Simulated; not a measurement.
# Vibrations at H_i in MgS (F-43m)

Aim: the vibrational modes that H_i brings to MgS (F-43m) at charge +1. Model: a cell of 54 host atoms with 1 H put in, relaxed beforehand.

Method: plane-wave PAW DFT, PBEsol; finite-displacement force constants among the atoms nearest to a defect, the others at rest.

## Step 1: The structure

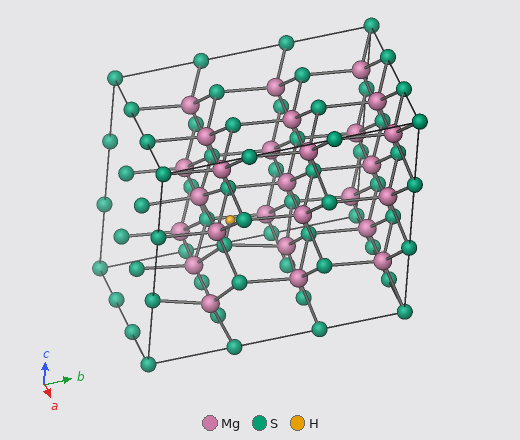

The starting structure, seen slightly off an axis (magnesium pink, sulfur teal, hydrogen orange). Bonds to atoms that aren't drawn are left out. Some periodic images of atoms are drawn too.

The cell holds 55 atoms: 27 Mg, 27 S and 1 H. Its edges and angles: a = 11.989 Å, b = 11.989 Å, c = 11.989 Å, α = 60.0°, β = 60.0°, γ = 60.0°. It derives from MgS (space group F-43m). Nearest the centre at fractional (0.250, 0.250, 0.917): H55 at 2.27 Å, Mg7 at 2.46 Å, Mg25 at 2.50 Å, Mg19 at 2.51 Å, Mg29 at 2.52 Å, S24 at 2.60 Å, S2 at 2.81 Å, S12 at 2.81 Å. The cell carries charge +1.

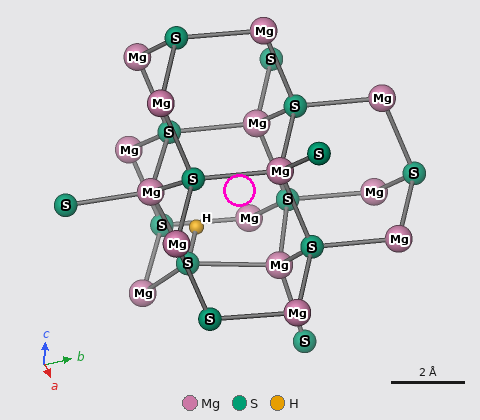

The atoms within 5 Å of the centre. A ring marks the centre wherever it is empty.

The cell's shortest repeat is 12.0 Å.

## Step 2: Vibrational modes, charge +1

Displacing only the atoms next to the defect is far cheaper than the whole cell and serves for modes that stay there; each atom costs up to six self-consistent solves.

The 14 atoms nearest to the defect's light atom are displaced in turn, the others stay at rest.

The choice cuts a shell of neighbours at 4.38 Å, so modes on the outermost atoms depend on the cut, which can also split degenerate modes.

phon.qp1.n14/input.yaml reads:

```yaml
crystal:
  lattice:
    - [0.0, 8.4772986, 8.4772986]
    - [8.4772986, 0.0, 8.4772986]
    - [8.4772986, 8.4772986, 0.0]
  atoms:
    - { symbol: Mg, position: [-0.00113505736, -8.795925e-05, 0.00359414803] }
    - { symbol: S, position: [0.08237377682, 0.08630502346, 0.08458702476] }
    - { symbol: Mg, position: [0.00045836997, 0.00278126745, 0.33354387659] }
    - { symbol: S, position: [0.0812165561, 0.08556728883, 0.41959516009] }
    - { symbol: Mg, position: [0.00046669398, 0.00280067481, 0.66918398517] }
    - { symbol: S, position: [0.08242613747, 0.08629273175, 0.75269523798] }
    - { symbol: Mg, position: [-0.00114727188, 0.33719832758, 0.00360214602] }
    - { symbol: S, position: [0.08369605168, 0.41892919665, 0.08533293483] }
    - { symbol: Mg, position: [9.258235e-05, 0.33608360221, 0.33489842224] }
    - { symbol: S, position: [0.0836986207, 0.41894128177, 0.41799822685] }
    - { symbol: Mg, position: [-0.00112139466, 0.3371911105, 0.666301927] }
    - { symbol: S, position: [0.0823923198, 0.41817145374, 0.75270493967] }
    - { symbol: Mg, position: [0.00010824644, 0.66849443835, 0.00247401717] }
    - { symbol: S, position: [0.08369513715, 0.75160956764, 0.08533550773] }
    - { symbol: Mg, position: [8.64904e-05, 0.66850382508, 0.33489890798] }
    - { symbol: S, position: [0.08122110836, 0.75319177769, 0.41958787453] }
    - { symbol: Mg, position: [0.0004691448, 0.66713279896, 0.66917412953] }
    - { symbol: S, position: [0.0812090172, 0.75320682047, 0.75195596604] }
    - { symbol: Mg, position: [0.32944342625, -0.00571739043, 0.02158748187] }
    - { symbol: S, position: [0.41770849537, 0.08628794137, 0.08622353817] }
    - { symbol: Mg, position: [0.3316090138, 0.00217285629, 0.33607135678] }
    - { symbol: S, position: [0.41771763769, 0.08627231055, 0.4157087895] }
    - { symbol: Mg, position: [0.32949925112, -0.00576918512, 0.66060906719] }
    - { symbol: S, position: [0.38069236081, 0.09751020221, 0.76386631519] }
    - { symbol: Mg, position: [0.33258512117, 0.33654629547, 0.00293177314] }
    - { symbol: S, position: [0.41727104694, 0.41863844224, 0.08503635264] }
    - { symbol: Mg, position: [0.33258428394, 0.33653706947, 0.33392221037] }
    - { symbol: S, position: [0.41770318024, 0.41986778326, 0.41573441966] }
    - { symbol: Mg, position: [0.32945821268, 0.35523181239, 0.66063977337] }
    - { symbol: S, position: [0.41771241135, 0.41984767514, 0.75267204707] }
    - { symbol: Mg, position: [0.33258332169, 0.66752102803, 0.00293400788] }
    - { symbol: S, position: [0.41770252328, 0.74937162403, 0.08621940395] }
    - { symbol: Mg, position: [0.33161234868, 0.66971885389, 0.33607050187] }
    - { symbol: S, position: [0.41534762695, 0.75260898362, 0.41901104256] }
    - { symbol: Mg, position: [0.33160739234, 0.66969215539, 0.66857492036] }
    - { symbol: S, position: [0.41771503983, 0.74932941664, 0.75267481223] }
    - { symbol: Mg, position: [0.66709729588, 3.617494e-05, 0.00538307634] }
    - { symbol: S, position: [0.75033983365, 0.08593954666, 0.08483827796] }
    - { symbol: Mg, position: [0.66710457541, 2.408392e-05, 0.33344354195] }
    - { symbol: S, position: [0.7485590627, 0.08773940744, 0.4155415322] }
    - { symbol: Mg, position: [0.71213771569, -0.01299794262, 0.65339625089] }
    - { symbol: S, position: [0.74856279303, 0.08771748825, 0.75411576583] }
    - { symbol: Mg, position: [0.66645264221, 0.33557662024, 0.00195764388] }
    - { symbol: S, position: [0.75032545781, 0.41845032803, 0.08484494915] }
    - { symbol: Mg, position: [0.66709175545, 0.3390084761, 0.33345016329] }
    - { symbol: S, position: [0.75034629733, 0.41942591726, 0.41810225261] }
    - { symbol: Mg, position: [0.66710125372, 0.33898739665, 0.66642618053] }
    - { symbol: S, position: [0.750350359, 0.41844811841, 0.75232029188] }
    - { symbol: Mg, position: [0.66708921433, 0.6670523949, 0.00540166253] }
    - { symbol: S, position: [0.75035899077, 0.75170752843, 0.08580614106] }
    - { symbol: Mg, position: [0.66566366866, 0.66917754473, 0.33556284357] }
    - { symbol: S, position: [0.75034650923, 0.75170538778, 0.41810299708] }
    - { symbol: Mg, position: [0.66710142445, 0.66705201782, 0.66642293596] }
    - { symbol: S, position: [0.7485679307, 0.74914216851, 0.75413476893] }
    - { symbol: H, position: [0.2407907919, 0.14418473395, 0.81034365326] }
  host:
    repeats: [3, 3, 3]
    atoms:
      - { symbol: Mg, position: [0.0, 0.0, 0.0] }
      - { symbol: S, position: [0.25, 0.25, 0.25] }
total_charge: 1
basis:
  ecutwfc: 420
  xc_grid: 2
hamiltonian:
  xc: pbesol
kpoints:
  mp_grid: { grid: [1, 1, 1] }
scf:
  occupations: { method: fermi_dirac, width: 0.01 }
  max_iter: 60
output: {}
checkpoint:
  read: "../qp1.relax_smeared.run"
  write: "../phon.qp1.n14.run"
  compress: false
  write_wavefunctions: false
  write_every: 100000
phonons:
  supercell: [1, 1, 1]
  displaced_sites: [0, 1, 5, 6, 10, 11, 18, 21, 22, 23, 27, 28, 35, 54]
```

The run is started by

```sh
$ dft run input.yaml --threads 4 --pin off --max-ram 7536MiB --backend cpu --events-out ev --progress --plain --runs-dir out
```

Numbers of over 12 decimals in the logs are rounded to 6 here.

The log of the run:

```text
[... repeated set-up lines and file paths are left out, and long positions are rounded to six places ...]
Engine: dft, x86_64-unknown-linux-gnu
Pseudopotentials: kind: paw
Pseudopotential: Mg, paw, valence charge 10, recommended cutoff 420 eV (normal), Mg.paw
Pseudopotential: S, paw, valence charge 6, recommended cutoff 420 eV (normal), S.paw
Pseudopotential: H, paw, valence charge 1, recommended cutoff 420 eV (normal), H.paw
Functional definition: PBEsol
  exchange = pbesol_x
  correlation = pbesol_c
Crystal: 55 atoms, lattice volume = 1218.435 Å³
Basis set: ecut = 420 eV, 23589 PW (Γ), exchange–correlation on 162×162×162 points (8 copies of the dense FFT grid, shifted against one another)
Bands: 271, of which v1, the nominal top of the filled ones, is band 216 counted from 1 (215 counted from 0)
Symmetry: 1 space group operations
k-points: 1
Non-local potential: Mg, projectors of the file, l = 0: 3, l = 1: 2, l = 2: 1
Non-local potential: S, projectors of the file, l = 0: 2, l = 1: 2, l = 2: 2
Non-local potential: H, projectors of the file, l = 0: 2, l = 1: 1
PAW form: soft (Blöchl's): semilocal exchange-correlation on the pseudo side does not see the compensation charge
PAW frozen core: Mg, regenerated for the run's functional, and the local potential with it (the file was generated under x = pbe(κ = 0.804, μ = 0.219515), c = pbe(β = 0.066725))
PAW frozen core: S, regenerated for the run's functional, and the local potential with it (the file was generated under x = pbe(κ = 0.804, μ = 0.219515), c = pbe(β = 0.066725))
PAW one-centre angular grid: Mg, 110 points (default); XC on 64 Gauss nodes
PAW one-centre angular grid: S, 110 points (default); XC on 64 Gauss nodes
PAW one-centre angular grid: H, 110 points (default); XC on 64 Gauss nodes
Initial density: read from a saved state, or passed on in memory by an earlier SCF of this step, an earlier step, the calling program or the single point that the run made first
Initial wavefunctions: those read from a saved state, or passed on in memory by an earlier step or the calling program
Functional: x = pbesol(κ = 0.804, μ = 0.123457), c = pbesol(β = 0.046)
iter 1 solved again at ethr=2.57e-12 eV; its pass at ethr=3.10e-3 eV (dr2=1.11e-8 eV) is discarded
SCF iter   1: F=—  HF=-75610.473808 eV  |F-HF|=—  |Δ(HF+E_count)|=         —  Δρ=7.24e-7  dr2=1.09e-8  ethr=2.57e-12  ⟨swp⟩=3.0  Hψ=755  notcnv=0
preconditioner: auto → Resta (q_TF=auto, 2.295 Å⁻¹)  ε∞=3.6  [insulator: Δε(μ)=3.207 eV  Ē_g=9.718 eV  σ=0.010 eV  W_gap=1.00  n_scr=258 (ndim 8)  ℏωp=15.6 eV  f_vac=0.023  D(μ)=0.00/eV (n_scr^D=0)  ε∞_Penn≈3.6]
SCF iter   2: F=—  HF=-75610.473808 eV  |F-HF|=—  |Δ(HF+E_count)|=   2.31e-9  Δρ=4.26e-7  dr2=4.27e-9  ethr=2.53e-12  ⟨swp⟩=2.0  Hψ=339  notcnv=0
SCF iter   3: F=—  HF=-75610.473808 eV  |F-HF|=—  |Δ(HF+E_count)|=   2.79e-9  Δρ=1.41e-7  dr2=4.62e-10  ethr=1.00e-12  ⟨swp⟩=2.0  Hψ=363  notcnv=0
SCF iter   4: F=-75610.473808 eV  HF=-75610.473808 eV  |F-HF|=2.91e-11  |Δ(HF+E_count)|=  3.06e-10  Δρ=3.51e-8  dr2=1.65e-11  ethr=1.00e-12  ⟨swp⟩=4.0  Hψ=960  notcnv=0
SCF 1 converged in 4 iterations: F = -75610.473808 eV  dr2 = 1.65e-11
[...]
SCF 2 converged in 7 iterations: F = -75610.473785 eV  dr2 = 7.88e-13
[...]
SCF 3 converged in 6 iterations: F = -75610.473785 eV  dr2 = 1.76e-12
[...]
SCF 4 converged in 7 iterations: F = -75610.473783 eV  dr2 = 7.87e-13
[...]
SCF 5 converged in 6 iterations: F = -75610.473784 eV  dr2 = 2.07e-12
[...]
SCF 6 converged in 7 iterations: F = -75610.473785 eV  dr2 = 7.03e-13
[...]
SCF 7 converged in 6 iterations: F = -75610.473785 eV  dr2 = 1.34e-12
[...]
SCF 8 converged in 7 iterations: F = -75610.473784 eV  dr2 = 7.79e-13
[...]
SCF 9 converged in 6 iterations: F = -75610.473785 eV  dr2 = 2.37e-12
[...]
SCF 10 converged in 7 iterations: F = -75610.473784 eV  dr2 = 7.02e-13
[...]
SCF 11 converged in 6 iterations: F = -75610.473785 eV  dr2 = 1.68e-12
[...]
SCF 12 converged in 7 iterations: F = -75610.473783 eV  dr2 = 7.82e-13
[...]
SCF 13 converged in 6 iterations: F = -75610.473784 eV  dr2 = 1.85e-12
[...]
SCF 14 converged in 7 iterations: F = -75610.473785 eV  dr2 = 7.73e-13
[...]
SCF 81 converged in 5 iterations: F = -75610.473785 eV  dr2 = 1.01e-12
[...]
SCF 82 converged in 7 iterations: F = -75610.473787 eV  dr2 = 2.38e-12
[...]
SCF 83 converged in 5 iterations: F = -75610.473785 eV  dr2 = 8.84e-13
[...]
SCF 84 converged in 7 iterations: F = -75610.473786 eV  dr2 = 2.34e-12
[...]
SCF 85 converged in 5 iterations: F = -75610.473786 eV  dr2 = 9.72e-13
SCF converged after 4 iterations
Free energy (F): -75610.473808 eV
Harris-Foulkes:  -75610.473808 eV  (|F-HF|=2.91e-11)
Internal energy: -75610.473808 eV  (E = F + TS)
E sigma→0 (E₀):  -75610.473808 eV
Fermi energy:    4.813097 eV
--- Per-component energies (eV) ---
  E_band       = -9935.035177
  E_kinetic    = 4982.570548
  E_local      = -50881.415553  (includes V_loc(G=0)·N_el)
  E_nonlocal   = 3358.407685
  E_hartree    = 18428.045498
  E_xc         = -3395.240896
  E_vxc        = -3396.756488  (∫ρ·V_xc dr)
  E_paw        = -23366.184022  (= ΣΔE_a)
  E_vpaw       = -853.931132  (= ΣTr[D̂ρ^β])
  E_aug_tail   = -0.001154  (compensation charges beyond the density's cutoff)
  E_ewald      = -24739.917826
  E_core_change = 3.261912  (= ΣΔE_core)
  E_smearing   = -0.000000  (= −TS)
  E_closure    = 0.000000  (closes the sum)
  E_deformation_potential = 10.557443  (in the stress; not in F)
  Σ components = -75610.473808   (vs F -75610.473808, Δ=0.00e0)
--- Forces (eV/Å), atoms counted from 1 ---
  atom   1  Mg     0.00011075     0.00019334     0.00079740
  atom   2  S     -0.00000352    -0.00031213     0.00000384
  [... 4 atoms left out ...]
  atom   7  Mg    -0.00066341     0.00011575    -0.00001560
  atom   8  S      0.00115309     0.00035141     0.00058411
  [... 3 atoms left out ...]
  atom  12  S     -0.00007449    -0.00017949    -0.00031831
  [... 6 atoms left out ...]
  atom  19  Mg    -0.00109762    -0.00125611     0.00081960
  atom  20  S      0.00023588     0.00056241    -0.00044041
  [... 3 atoms left out ...]
  atom  24  S      0.00365826    -0.00372430    -0.00384607
  atom  25  Mg    -0.00110163    -0.00016271    -0.00029877
  [... 3 atoms left out ...]
  atom  29  Mg    -0.00101346     0.00121132    -0.00062045
  [... 25 atoms left out ...]
  atom  55  H     -0.00379958     0.00423185     0.00369263
  max |Σ_I F_I| component: 5.84e-7 eV/Å
--- Band table (eV) ---
  k-point 0: bands = ["-70.8905", "-70.4425", "-70.4422", "-70.4418", [... 263 left out ...] "10.9466", "10.9802", "10.9803", "10.9894"]
--- Phonons: 84 displaced members + reference (amplitude 0.0025 Å, Σ member SCF iterations 522) ---
  symmetry images taken by strict's conditions (phonons.symmetry_images: auto; settled by no image being taken that strict refuses)
  force constants formed among 14 of 55 sites (Mg 0, S 1, S 5, Mg 6, Mg 10, S 11, Mg 18, S 21, Mg 22, S 23, S 27, Mg 28, S 35, H 54); the other 41 at rest. The modes move the named sites alone.
  the frequencies, the zero-point energy and the sums are of the block with the acoustic sum rule laid on its rows. Row sums over every site: 5.0e-4 eV/Å² at the most
  transpose residual: 4.4e-5 eV/Å²
  largest component of a force at the reference: 4.2e-3 eV/Å on a named site, 1.5e-3 eV/Å on a site at rest
  frequencies among the named sites at Γ of the cell (cm⁻¹): 101.19 107.08 107.58 115.68 119.64 129.96 142.09 155.19 161.39 167.16 195.02 196.80 208.24 235.36 238.74 247.07 247.67 251.06 254.82 257.31 258.54 262.67 273.65 279.46 280.22 293.05 299.88 301.99 [...]
  unstable modes among the named sites: 0
  frequencies as built, with no sum rule (cm⁻¹): 101.19 107.08 107.58 115.67 119.64 129.95 142.08 155.18 161.38 167.16 195.01 196.79 208.23 235.35 238.73 247.06 247.66 251.06 254.82 257.30 258.54 262.67 273.65 279.46 280.22 293.05 299.88 301.99 304.21 310.26 [...]
  zero-point energy: 0.792961 eV/cell   skipped modes (ω ≤ 0): 0
  not written: the harmonic force-constant file, the file of eigenvectors (these modes' are written with the force constants), the density of states and the dispersion, which are of every site
```

Run time: 5.1 min. Hardware: 4 threads of Intel Xeon Platinum 8488C (Sapphire Rapids), shared host; peak memory 1.5 GiB; 19 min of CPU time.

Frequencies (cm⁻¹): 101, 107, 108, 116, 120, 130, 142, 155, 161, 167, 195, 197, 208, 235, 239, 247, 248, 251, 255, 257, 259, 263, 274, 279, 280, 293, 300, 302, 304, 310, 320, 322, 327, 327, 335, 337, 345, 362, 371, 390, 395, 2459.

The highest modes, neighbours within 0.3 cm⁻¹ together, with the atoms that hold the largest share of the mass-weighted motion:

```
mode (cm⁻¹)  modes   mostly on  share
       2459      1         H55   0.97
        395      1         H55   0.45
        390      1         H55   0.50
        371      1        Mg23   0.53
        362      1  3 Mg atoms   0.61
        345      1  3 Mg atoms   0.54
        337      1  5 Mg atoms   0.50
        335      1  4 Mg atoms   0.50
        327      2  3 Mg atoms   0.47
        322      1  4 Mg atoms   0.53
        320      1  6 Mg atoms   0.64
```

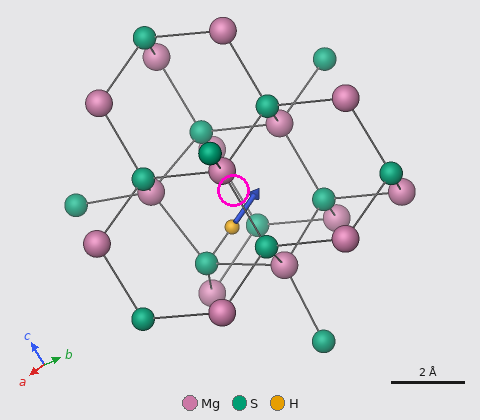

Displacements in the mode at 2459 cm⁻¹; arrows are exaggerated. A ring marks the centre wherever it is empty.

The same force constants with one atom's mass changed (harmonic; one of equivalent atoms and modes; a selection: the three modes with most weight on each atom were tried, and rows pass where the shift fits the atom's share). 0.113 u is the muon, whose zero-point motion makes the harmonic value poor.

```
atom  mass (u)  new mass (u)  mode (cm⁻¹)  with the new mass (cm⁻¹)  old over new
 H55     1.008         0.113         2459                      7236         0.340
 H55     1.008         2.014         2459                      1765         1.393
 H55     1.008         3.016         2459                      1463         1.681
Mg23    24.305        25.983          395                       392         1.006
Mg23    24.305        25.983          371                       365         1.017
Mg23    24.305        25.983          108                       106         1.010
 S24    32.060        33.968          263                       260         1.010
 S24    32.060        33.968          107                       106         1.010
 S24    32.060        33.968          101                        99         1.018
```

## Step 3: Fewer atoms displaced

How many atoms must move for the mode to settle, and what does each cost?

The input phon.qp1.n1/input.yaml has the atoms of phon.qp1.n14/input.yaml; these sections differ:

```yaml
checkpoint:
  read: "../qp1.relax_smeared.run"
  write: "../phon.qp1.n1.run"
  compress: false
  write_wavefunctions: false
  write_every: 100000
phonons:
  supercell: [1, 1, 1]
  displaced_sites: [54]
```

The log of the run:

```text
[...]
Crystal: 55 atoms, lattice volume = 1218.435 Å³
Basis set: ecut = 420 eV, 23589 PW (Γ), exchange–correlation on 162×162×162 points (8 copies of the dense FFT grid, shifted against one another)
Bands: 271, of which v1, the nominal top of the filled ones, is band 216 counted from 1 (215 counted from 0)
[... 1 set-up line as in the run before ...]
k-points: 1
[...]
--- Band table (eV) ---
[...]
force constants formed among 1 of 55 sites (H 54); the other 54 at rest. The modes move the named sites alone.
[...]
transpose residual: 7.4e-6 eV/Å²
[...]
frequencies among the named sites at Γ of the cell (cm⁻¹): 336.73 337.42 2422.80
  unstable modes among the named sites: 0
  frequencies as built, with no sum rule (cm⁻¹): 336.68 337.40 2422.81
  zero-point energy: 0.191986 eV/cell   skipped modes (ω ≤ 0): 0
[...]
[key lines of the parts left out:]
SCF converged after 4 iterations
Free energy (F): -75610.473808 eV
Fermi energy:    4.813097 eV
```

Wall time 25 s (4 threads); peak memory 1.4 GiB.

The three highest modes against the number of displaced atoms:

| atoms | modes (cm⁻¹) | time |
| --- | --- | --- |
| 1 | 2423, 337, 337 | 25 s |
| 2 | 2459, 337, 337 | 46 s |
| 4 | 2459, 376, 359 | 89 s |
| 8 | 2459, 383, 383 | 2.9 min |
| 14 | 2459, 395, 390 | 5.1 min |

## Step 4: Outcome

```yaml
atoms_displaced: 14
highest_modes: 2459, 395, 390, 371 cm⁻¹
highest_mode_lies_on: H55, share 0.97
```

The highest mode among the displaced atoms lies at 2459 cm⁻¹, with a share of 0.97 on H55. More than 3 % above the host's highest zone-centre mode (423 cm⁻¹, from a linear-response run of the host's unit cell, which may be at another functional or a lower cutoff, so it is good to some per cent) lie 2459 cm⁻¹ (H55). A mode above the host's spectrum can't spread into the crystal, and holding atoms can only lower the highest mode, so that one is local unless the host has higher modes off the zone centre. In the relaxed cell the nearest neighbours of H55 are S24 at 1.37 Å, Mg23 at 2.64 Å and Mg29 at 2.64 Å. Deuterium moves the 2459 cm⁻¹ mode to 1765 cm⁻¹, a ratio of 1.393 against √2 = 1.414 for a hydrogen on a fixed wall. These values are harmonic: anharmonicity lowers a free stretch of hydrogen by some per cent, and for hydrogen in a short hydrogen bond or a bridge it is much larger. The highest mode is within 1 % of its last value from 2 atoms on, at 46 s against 5.1 min. Limits: harmonic modes at zero temperature, the far atoms held, one cell of 55 atoms sampled at the zone centre, and PBEsol's own bond lengths, which move frequencies by a few per cent.

[Logs are printed without paths, hosts, clocks, repeated set-up lines and the standing remarks that a program may print on its own settings, such as how far it seeks lower states.]

[Hosts, paths, dates, database ids (printed as entryN), source tags and the programs' standing remarks are cut or masked in the printed files.]

[For some hosts the program warned that the k-mesh of the response run may be too coarse for force constants and the static dielectric constant; such warnings are not shown here.]
